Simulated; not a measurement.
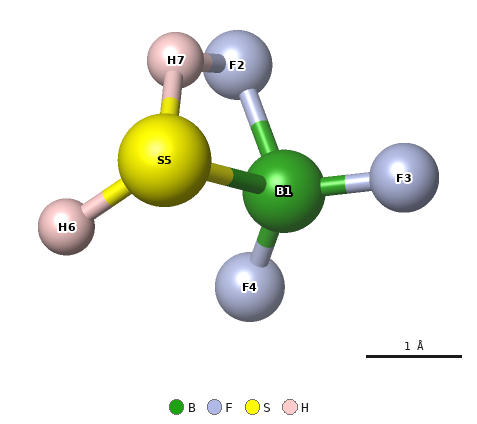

Fig. 1: The input geometry (ball-and-stick view, seen at a tilt; atoms are numbered from 1 in the order of the input).

## Run report: BH$_{2}$SF$_{3}$, molecular dynamics (part 1 of 3)

BH$_{2}$SF$_{3}$, computed with RHF/def2-SVP.

It belongs to a series of runs on one base structure; here: dynamics from the highest image of the converged band. Figures and captions count atoms from 1; the log counts them from 0 in places.

## Input
```yaml
crystal:
  periodic: [false, false, false]
  atoms:
    - { symbol: B, position_ang: [0.066153, -0.283434, -0.030683] }
    - { symbol: F, position_ang: [-0.138892, -0.012241, 1.491047] }
    - { symbol: F, position_ang: [1.18117, 0.304671, -0.413074] }
    - { symbol: F, position_ang: [-1.060534, -0.022452, -0.664946] }
    - { symbol: S, position_ang: [0.330548, -2.248163, 0.38431] }
    - { symbol: H, position_ang: [-0.937789, -2.628232, 0.203497] }
    - { symbol: H, position_ang: [0.031844, -1.139648, 1.567051] }
basis:
  gaussian: { orbitals: def2-SVP }
hamiltonian:
  xc: hf
md:
  timestep: 0.5
  n_steps: 200
  ensemble: nve
  temperature: 300.0
  initial_velocities: maxwell_boltzmann
  seed: 11517
```

Machine: 1 thread of Arm Neoverse V2, 24 GiB of memory available, shared host.

Run as:
```bash
dft run input.yaml --threads 1 --pin off --max-ram 2048MiB --backend cpu --events-out ev --progress --plain --runs-dir out
```

## The program's output
```
Engine: dft, aarch64-unknown-linux-gnu
Functional definition: HF
  exchange = exact_x
  correlation = 0
876 factors; integrals over basis functions are off by at most 3.1e-4 eV
mean field evaluation 1: about -19628.1171 eV, gradient 3.6e1 eV
mean field evaluation 2: about -19628.2717 eV, gradient 3.7e1 eV
mean field evaluation 4: about -19630.9120 eV, gradient 2.4e0 eV
mean field evaluation 8: about -19630.9473 eV, gradient 5.0e-2 eV
mean field -19630.94731567 eV, -721.4240075168 hartree, gradient 3.7e-5 eV, S^2 0.000000; 0 other end points of the search recorded, 0 dependent functions left out
the calculation of the forces begins
reference -19630.94731567 eV, -721.4240075168 hartree; 25, 25 occupied and 59, 59 virtual orbitals, 876 factors
md step     0: t =     0.00 fs  T =   300.0 K  F+E_penalty+E_count = -19630.94731567 eV  E_kin = 0.193890 eV  conserved = -19630.75342567 eV  (35 SCF iters)
these checks for a lower state are left out or cut short: starts, cluster_reference, orbital_swaps, neighbouring_geometries, increment
876 factors; integrals over basis functions are off by at most 3.1e-4 eV
mean field evaluation 16: about -19630.9444 eV, gradient 1.6e-3 eV
mean field -19630.94438644 eV, -721.4238998696 hartree, gradient 5.6e-6 eV, S^2 0.000000; 0 other end points of the search recorded, 0 dependent functions left out
the calculation of the forces begins
reference -19630.94438644 eV, -721.4238998696 hartree; 25, 25 occupied and 59, 59 virtual orbitals, 876 factors
md step     1: t =     0.50 fs  T =   295.5 K  F+E_penalty+E_count = -19630.94438644 eV  E_kin = 0.190993 eV  conserved = -19630.75339377 eV  (38 SCF iters)
[... from here on the SCF iterations and repeated set-up lines of each step are left out, up to the last step ...]
md step     2: t =     1.00 fs  T =   283.1 K  F+E_penalty+E_count = -19630.93626992 eV  E_kin = 0.182993 eV  conserved = -19630.75327695 eV  (38 SCF iters)
md step     3: t =     1.50 fs  T =   265.7 K  F+E_penalty+E_count = -19630.92484042 eV  E_kin = 0.171739 eV  conserved = -19630.75310118 eV  (37 SCF iters)
md step     4: t =     2.00 fs  T =   247.5 K  F+E_penalty+E_count = -19630.91286847 eV  E_kin = 0.159951 eV  conserved = -19630.75291704 eV  (38 SCF iters)
md step     5: t =     2.50 fs  T =   232.8 K  F+E_penalty+E_count = -19630.90323862 eV  E_kin = 0.150458 eV  conserved = -19630.75278110 eV  (37 SCF iters)
md step     6: t =     3.00 fs  T =   224.9 K  F+E_penalty+E_count = -19630.89808154 eV  E_kin = 0.145350 eV  conserved = -19630.75273135 eV  (38 SCF iters)
md step     7: t =     3.50 fs  T =   225.0 K  F+E_penalty+E_count = -19630.89820089 eV  E_kin = 0.145433 eV  conserved = -19630.75276803 eV  (38 SCF iters)
md step     8: t =     4.00 fs  T =   232.4 K  F+E_penalty+E_count = -19630.90306778 eV  E_kin = 0.150212 eV  conserved = -19630.75285576 eV  (38 SCF iters)
md step     9: t =     4.50 fs  T =   245.1 K  F+E_penalty+E_count = -19630.91135550 eV  E_kin = 0.158411 eV  conserved = -19630.75294482 eV  (37 SCF iters)
md step    10: t =     5.00 fs  T =   261.0 K  F+E_penalty+E_count = -19630.92170576 eV  E_kin = 0.168709 eV  conserved = -19630.75299657 eV  (38 SCF iters)
md step    11: t =     5.50 fs  T =   279.0 K  F+E_penalty+E_count = -19630.93333841 eV  E_kin = 0.180338 eV  conserved = -19630.75300053 eV  (38 SCF iters)
md step    12: t =     6.00 fs  T =   299.0 K  F+E_penalty+E_count = -19630.94624625 eV  E_kin = 0.193270 eV  conserved = -19630.75297602 eV  (37 SCF iters)
md step    13: t =     6.50 fs  T =   321.8 K  F+E_penalty+E_count = -19630.96094238 eV  E_kin = 0.207981 eV  conserved = -19630.75296135 eV  (37 SCF iters)
md step    14: t =     7.00 fs  T =   348.0 K  F+E_penalty+E_count = -19630.97791871 eV  E_kin = 0.224924 eV  conserved = -19630.75299446 eV  (37 SCF iters)
md step    15: t =     7.50 fs  T =   377.6 K  F+E_penalty+E_count = -19630.99710109 eV  E_kin = 0.244012 eV  conserved = -19630.75308917 eV  (36 SCF iters)
md step    16: t =     8.00 fs  T =   409.2 K  F+E_penalty+E_count = -19631.01765804 eV  E_kin = 0.264447 eV  conserved = -19630.75321146 eV  (37 SCF iters)
md step    17: t =     8.50 fs  T =   441.3 K  F+E_penalty+E_count = -19631.03849312 eV  E_kin = 0.285218 eV  conserved = -19630.75327476 eV  (37 SCF iters)
md step    18: t =     9.00 fs  T =   473.8 K  F+E_penalty+E_count = -19631.05943381 eV  E_kin = 0.306246 eV  conserved = -19630.75318792 eV  (59 SCF iters)
md step    19: t =     9.50 fs  T =   509.7 K  F+E_penalty+E_count = -19631.08237062 eV  E_kin = 0.329407 eV  conserved = -19630.75296350 eV  (37 SCF iters)
md step    20: t =    10.00 fs  T =   554.0 K  F+E_penalty+E_count = -19631.11084895 eV  E_kin = 0.358057 eV  conserved = -19630.75279195 eV  (37 SCF iters)
md step    21: t =    10.50 fs  T =   610.1 K  F+E_penalty+E_count = -19631.14722995 eV  E_kin = 0.394296 eV  conserved = -19630.75293416 eV  (37 SCF iters)
md step    22: t =    11.00 fs  T =   674.1 K  F+E_penalty+E_count = -19631.18910263 eV  E_kin = 0.435648 eV  conserved = -19630.75345461 eV  (37 SCF iters)
md step    23: t =    11.50 fs  T =   734.2 K  F+E_penalty+E_count = -19631.22861272 eV  E_kin = 0.474514 eV  conserved = -19630.75409826 eV  (37 SCF iters)
md step    24: t =    12.00 fs  T =   776.4 K  F+E_penalty+E_count = -19631.25628204 eV  E_kin = 0.501792 eV  conserved = -19630.75448979 eV  (37 SCF iters)
md step    25: t =    12.50 fs  T =   792.3 K  F+E_penalty+E_count = -19631.26651499 eV  E_kin = 0.512092 eV  conserved = -19630.75442302 eV  (36 SCF iters)
md step    26: t =    13.00 fs  T =   784.1 K  F+E_penalty+E_count = -19631.26070096 eV  E_kin = 0.506749 eV  conserved = -19630.75395177 eV  (36 SCF iters)
md step    27: t =    13.50 fs  T =   763.1 K  F+E_penalty+E_count = -19631.24646158 eV  E_kin = 0.493168 eV  conserved = -19630.75329341 eV  (37 SCF iters)
md step    28: t =    14.00 fs  T =   745.2 K  F+E_penalty+E_count = -19631.23433124 eV  E_kin = 0.481633 eV  conserved = -19630.75269865 eV  (37 SCF iters)
md step    29: t =    14.50 fs  T =   744.9 K  F+E_penalty+E_count = -19631.23381980 eV  E_kin = 0.481450 eV  conserved = -19630.75236981 eV  (37 SCF iters)
md step    30: t =    15.00 fs  T =   770.2 K  F+E_penalty+E_count = -19631.25017833 eV  E_kin = 0.497753 eV  conserved = -19630.75242581 eV  (38 SCF iters)
md step    31: t =    15.50 fs  T =   819.5 K  F+E_penalty+E_count = -19631.28249987 eV  E_kin = 0.529615 eV  conserved = -19630.75288532 eV  (36 SCF iters)
md step    32: t =    16.00 fs  T =   881.7 K  F+E_penalty+E_count = -19631.32348702 eV  E_kin = 0.569845 eV  conserved = -19630.75364167 eV  (36 SCF iters)
md step    33: t =    16.50 fs  T =   939.0 K  F+E_penalty+E_count = -19631.36129494 eV  E_kin = 0.606872 eV  conserved = -19630.75442288 eV  (36 SCF iters)
md step    34: t =    17.00 fs  T =   973.5 K  F+E_penalty+E_count = -19631.38396340 eV  E_kin = 0.629168 eV  conserved = -19630.75479578 eV  (37 SCF iters)
md step    35: t =    17.50 fs  T =   977.4 K  F+E_penalty+E_count = -19631.38607593 eV  E_kin = 0.631708 eV  conserved = -19630.75436746 eV  (36 SCF iters)
md step    36: t =    18.00 fs  T =   961.0 K  F+E_penalty+E_count = -19631.37430682 eV  E_kin = 0.621070 eV  conserved = -19630.75323703 eV  (37 SCF iters)
md step    37: t =    18.50 fs  T =   948.7 K  F+E_penalty+E_count = -19631.36541950 eV  E_kin = 0.613154 eV  conserved = -19630.75226561 eV  (37 SCF iters)
md step    38: t =    19.00 fs  T =   961.8 K  F+E_penalty+E_count = -19631.37391457 eV  E_kin = 0.621633 eV  conserved = -19630.75228140 eV  (37 SCF iters)
md step    39: t =    19.50 fs  T =  1000.3 K  F+E_penalty+E_count = -19631.39968928 eV  E_kin = 0.646462 eV  conserved = -19630.75322766 eV  (37 SCF iters)
md step    40: t =    20.00 fs  T =  1044.3 K  F+E_penalty+E_count = -19631.42910259 eV  E_kin = 0.674934 eV  conserved = -19630.75416846 eV  (37 SCF iters)
md step    41: t =    20.50 fs  T =  1073.5 K  F+E_penalty+E_count = -19631.44821597 eV  E_kin = 0.693810 eV  conserved = -19630.75440569 eV  (37 SCF iters)
md step    42: t =    21.00 fs  T =  1082.0 K  F+E_penalty+E_count = -19631.45324707 eV  E_kin = 0.699273 eV  conserved = -19630.75397387 eV  (36 SCF iters)
md step    43: t =    21.50 fs  T =  1079.0 K  F+E_penalty+E_count = -19631.45063478 eV  E_kin = 0.697334 eV  conserved = -19630.75330090 eV  (38 SCF iters)
md step    44: t =    22.00 fs  T =  1080.1 K  F+E_penalty+E_count = -19631.45083816 eV  E_kin = 0.698055 eV  conserved = -19630.75278344 eV  (38 SCF iters)
md step    45: t =    22.50 fs  T =  1097.7 K  F+E_penalty+E_count = -19631.46209651 eV  E_kin = 0.709457 eV  conserved = -19630.75263910 eV  (37 SCF iters)
md step    46: t =    23.00 fs  T =  1135.5 K  F+E_penalty+E_count = -19631.48678868 eV  E_kin = 0.733861 eV  conserved = -19630.75292724 eV  (38 SCF iters)
md step    47: t =    23.50 fs  T =  1186.5 K  F+E_penalty+E_count = -19631.52040701 eV  E_kin = 0.766835 eV  conserved = -19630.75357250 eV  (38 SCF iters)
md step    48: t =    24.00 fs  T =  1235.5 K  F+E_penalty+E_count = -19631.55284961 eV  E_kin = 0.798504 eV  conserved = -19630.75434588 eV  (38 SCF iters)
md step    49: t =    24.50 fs  T =  1264.9 K  F+E_penalty+E_count = -19631.57233145 eV  E_kin = 0.817508 eV  conserved = -19630.75482339 eV  (37 SCF iters)
md step    50: t =    25.00 fs  T =  1265.1 K  F+E_penalty+E_count = -19631.57214186 eV  E_kin = 0.817627 eV  conserved = -19630.75451529 eV  (60 SCF iters)
md step    51: t =    25.50 fs  T =  1244.7 K  F+E_penalty+E_count = -19631.55778078 eV  E_kin = 0.804446 eV  conserved = -19630.75333490 eV  (37 SCF iters)
md step    52: t =    26.00 fs  T =  1230.6 K  F+E_penalty+E_count = -19631.54742494 eV  E_kin = 0.795352 eV  conserved = -19630.75207299 eV  (37 SCF iters)
md step    53: t =    26.50 fs  T =  1250.0 K  F+E_penalty+E_count = -19631.55976803 eV  E_kin = 0.807857 eV  conserved = -19630.75191098 eV  (38 SCF iters)
md step    54: t =    27.00 fs  T =  1306.0 K  F+E_penalty+E_count = -19631.59713126 eV  E_kin = 0.844081 eV  conserved = -19630.75304992 eV  (38 SCF iters)
md step    55: t =    27.50 fs  T =  1374.4 K  F+E_penalty+E_count = -19631.64266828 eV  E_kin = 0.888244 eV  conserved = -19630.75442403 eV  (38 SCF iters)
md step    56: t =    28.00 fs  T =  1424.3 K  F+E_penalty+E_count = -19631.67548752 eV  E_kin = 0.920503 eV  conserved = -19630.75498418 eV  (38 SCF iters)
md step    57: t =    28.50 fs  T =  1441.6 K  F+E_penalty+E_count = -19631.68630013 eV  E_kin = 0.931709 eV  conserved = -19630.75459142 eV  (38 SCF iters)
md step    58: t =    29.00 fs  T =  1433.7 K  F+E_penalty+E_count = -19631.68035303 eV  E_kin = 0.926629 eV  conserved = -19630.75372412 eV  (38 SCF iters)
md step    59: t =    29.50 fs  T =  1420.1 K  F+E_penalty+E_count = -19631.67070295 eV  E_kin = 0.917795 eV  conserved = -19630.75290761 eV  (37 SCF iters)
md step    60: t =    30.00 fs  T =  1419.7 K  F+E_penalty+E_count = -19631.67003960 eV  E_kin = 0.917568 eV  conserved = -19630.75247194 eV  (38 SCF iters)
md step    61: t =    30.50 fs  T =  1443.1 K  F+E_penalty+E_count = -19631.68521010 eV  E_kin = 0.932656 eV  conserved = -19630.75255416 eV  (38 SCF iters)
md step    62: t =    31.00 fs  T =  1488.1 K  F+E_penalty+E_count = -19631.71487378 eV  E_kin = 0.961743 eV  conserved = -19630.75313113 eV  (38 SCF iters)
md step    63: t =    31.50 fs  T =  1541.1 K  F+E_penalty+E_count = -19631.74994896 eV  E_kin = 0.995990 eV  conserved = -19630.75395890 eV  (38 SCF iters)
md step    64: t =    32.00 fs  T =  1582.5 K  F+E_penalty+E_count = -19631.77742661 eV  E_kin = 1.022786 eV  conserved = -19630.75464087 eV  (38 SCF iters)
md step    65: t =    32.50 fs  T =  1598.2 K  F+E_penalty+E_count = -19631.78747818 eV  E_kin = 1.032899 eV  conserved = -19630.75457967 eV  (38 SCF iters)
md step    66: t =    33.00 fs  T =  1591.1 K  F+E_penalty+E_count = -19631.78192088 eV  E_kin = 1.028319 eV  conserved = -19630.75360149 eV  (37 SCF iters)
md step    67: t =    33.50 fs  T =  1583.6 K  F+E_penalty+E_count = -19631.77592037 eV  E_kin = 1.023456 eV  conserved = -19630.75246469 eV  (38 SCF iters)
md step    68: t =    34.00 fs  T =  1599.8 K  F+E_penalty+E_count = -19631.78628954 eV  E_kin = 1.033922 eV  conserved = -19630.75236786 eV  (38 SCF iters)
md step    69: t =    34.50 fs  T =  1641.5 K  F+E_penalty+E_count = -19631.81438530 eV  E_kin = 1.060884 eV  conserved = -19630.75350165 eV  (38 SCF iters)
md step    70: t =    35.00 fs  T =  1684.6 K  F+E_penalty+E_count = -19631.84350022 eV  E_kin = 1.088744 eV  conserved = -19630.75475639 eV  (38 SCF iters)
md step    71: t =    35.50 fs  T =  1701.2 K  F+E_penalty+E_count = -19631.85460605 eV  E_kin = 1.099516 eV  conserved = -19630.75509006 eV  (38 SCF iters)
md step    72: t =    36.00 fs  T =  1682.6 K  F+E_penalty+E_count = -19631.84192776 eV  E_kin = 1.087494 eV  conserved = -19630.75443404 eV  (38 SCF iters)
md step    73: t =    36.50 fs  T =  1642.4 K  F+E_penalty+E_count = -19631.81484550 eV  E_kin = 1.061497 eV  conserved = -19630.75334852 eV  (38 SCF iters)
md step    74: t =    37.00 fs  T =  1605.2 K  F+E_penalty+E_count = -19631.78987488 eV  E_kin = 1.037461 eV  conserved = -19630.75241400 eV  (38 SCF iters)
md step    75: t =    37.50 fs  T =  1592.9 K  F+E_penalty+E_count = -19631.78152165 eV  E_kin = 1.029521 eV  conserved = -19630.75200114 eV  (38 SCF iters)
md step    76: t =    38.00 fs  T =  1615.4 K  F+E_penalty+E_count = -19631.79629172 eV  E_kin = 1.044060 eV  conserved = -19630.75223216 eV  (38 SCF iters)
md step    77: t =    38.50 fs  T =  1667.2 K  F+E_penalty+E_count = -19631.83052636 eV  E_kin = 1.077496 eV  conserved = -19630.75303044 eV  (38 SCF iters)
md step    78: t =    39.00 fs  T =  1729.3 K  F+E_penalty+E_count = -19631.87172549 eV  E_kin = 1.117632 eV  conserved = -19630.75409399 eV  (38 SCF iters)
md step    79: t =    39.50 fs  T =  1777.4 K  F+E_penalty+E_count = -19631.90360914 eV  E_kin = 1.148732 eV  conserved = -19630.75487747 eV  (37 SCF iters)
md step    80: t =    40.00 fs  T =  1794.8 K  F+E_penalty+E_count = -19631.91477190 eV  E_kin = 1.160001 eV  conserved = -19630.75477118 eV  (37 SCF iters)
md step    81: t =    40.50 fs  T =  1785.5 K  F+E_penalty+E_count = -19631.90762055 eV  E_kin = 1.153967 eV  conserved = -19630.75365355 eV  (38 SCF iters)
md step    82: t =    41.00 fs  T =  1774.6 K  F+E_penalty+E_count = -19631.89930414 eV  E_kin = 1.146909 eV  conserved = -19630.75239502 eV  (59 SCF iters)
md step    83: t =    41.50 fs  T =  1788.9 K  F+E_penalty+E_count = -19631.90841711 eV  E_kin = 1.156183 eV  conserved = -19630.75223442 eV  (37 SCF iters)
md step    84: t =    42.00 fs  T =  1832.0 K  F+E_penalty+E_count = -19631.93731619 eV  E_kin = 1.184019 eV  conserved = -19630.75329703 eV  (38 SCF iters)
md step    85: t =    42.50 fs  T =  1881.3 K  F+E_penalty+E_count = -19631.97032433 eV  E_kin = 1.215872 eV  conserved = -19630.75445260 eV  (34 SCF iters)
md step    86: t =    43.00 fs  T =  1910.8 K  F+E_penalty+E_count = -19631.98970783 eV  E_kin = 1.234960 eV  conserved = -19630.75474800 eV  (34 SCF iters)
md step    87: t =    43.50 fs  T =  1912.2 K  F+E_penalty+E_count = -19631.99005544 eV  E_kin = 1.235862 eV  conserved = -19630.75419388 eV  (34 SCF iters)
md step    88: t =    44.00 fs  T =  1896.5 K  F+E_penalty+E_count = -19631.97905542 eV  E_kin = 1.225721 eV  conserved = -19630.75333490 eV  (34 SCF iters)
md step    89: t =    44.50 fs  T =  1883.0 K  F+E_penalty+E_count = -19631.96963184 eV  E_kin = 1.216955 eV  conserved = -19630.75267679 eV  (34 SCF iters)
md step    90: t =    45.00 fs  T =  1886.8 K  F+E_penalty+E_count = -19631.97196274 eV  E_kin = 1.219468 eV  conserved = -19630.75249444 eV  (33 SCF iters)
md step    91: t =    45.50 fs  T =  1912.6 K  F+E_penalty+E_count = -19631.98893268 eV  E_kin = 1.236089 eV  conserved = -19630.75284321 eV  (33 SCF iters)
md step    92: t =    46.00 fs  T =  1951.8 K  F+E_penalty+E_count = -19632.01503895 eV  E_kin = 1.261421 eV  conserved = -19630.75361796 eV  (37 SCF iters)
md step    93: t =    46.50 fs  T =  1986.2 K  F+E_penalty+E_count = -19632.03820795 eV  E_kin = 1.283691 eV  conserved = -19630.75451710 eV  (37 SCF iters)
md step    94: t =    47.00 fs  T =  1995.7 K  F+E_penalty+E_count = -19632.04485786 eV  E_kin = 1.289839 eV  conserved = -19630.75501895 eV  (36 SCF iters)
md step    95: t =    47.50 fs  T =  1970.5 K  F+E_penalty+E_count = -19632.02812451 eV  E_kin = 1.273546 eV  conserved = -19630.75457853 eV  (37 SCF iters)
md step    96: t =    48.00 fs  T =  1922.4 K  F+E_penalty+E_count = -19631.99568202 eV  E_kin = 1.242479 eV  conserved = -19630.75320346 eV  (37 SCF iters)
md step    97: t =    48.50 fs  T =  1882.7 K  F+E_penalty+E_count = -19631.96866553 eV  E_kin = 1.216783 eV  conserved = -19630.75188229 eV  (36 SCF iters)
md step    98: t =    49.00 fs  T =  1879.5 K  F+E_penalty+E_count = -19631.96660610 eV  E_kin = 1.214753 eV  conserved = -19630.75185355 eV  (37 SCF iters)
md step    99: t =    49.50 fs  T =  1913.8 K  F+E_penalty+E_count = -19631.98998391 eV  E_kin = 1.236896 eV  conserved = -19630.75308773 eV  (37 SCF iters)
md step   100: t =    50.00 fs  T =  1959.1 K  F+E_penalty+E_count = -19632.02052084 eV  E_kin = 1.266147 eV  conserved = -19630.75437357 eV  (36 SCF iters)
md step   101: t =    50.50 fs  T =  1986.2 K  F+E_penalty+E_count = -19632.03842856 eV  E_kin = 1.283654 eV  conserved = -19630.75477449 eV  (36 SCF iters)
md step   102: t =    51.00 fs  T =  1984.1 K  F+E_penalty+E_count = -19632.03666280 eV  E_kin = 1.282352 eV  conserved = -19630.75431071 eV  (37 SCF iters)
md step   103: t =    51.50 fs  T =  1962.0 K  F+E_penalty+E_count = -19632.02155198 eV  E_kin = 1.268052 eV  conserved = -19630.75350033 eV  (37 SCF iters)
md step   104: t =    52.00 fs  T =  1938.0 K  F+E_penalty+E_count = -19632.00532748 eV  E_kin = 1.252507 eV  conserved = -19630.75282088 eV  (37 SCF iters)
md step   105: t =    52.50 fs  T =  1927.9 K  F+E_penalty+E_count = -19631.99855576 eV  E_kin = 1.246014 eV  conserved = -19630.75254181 eV  (36 SCF iters)
md step   106: t =    53.00 fs  T =  1938.5 K  F+E_penalty+E_count = -19632.00558011 eV  E_kin = 1.252824 eV  conserved = -19630.75275644 eV  (37 SCF iters)
md step   107: t =    53.50 fs  T =  1964.3 K  F+E_penalty+E_count = -19632.02292589 eV  E_kin = 1.269523 eV  conserved = -19630.75340266 eV  (37 SCF iters)
md step   108: t =    54.00 fs  T =  1990.2 K  F+E_penalty+E_count = -19632.04046373 eV  E_kin = 1.286249 eV  conserved = -19630.75421503 eV  (37 SCF iters)
```

The run behind this (7 atoms in its input) needed 3.1 min on one thread of Arm Neoverse V2. The machine was shared, so the time is rough. The program was a development build.
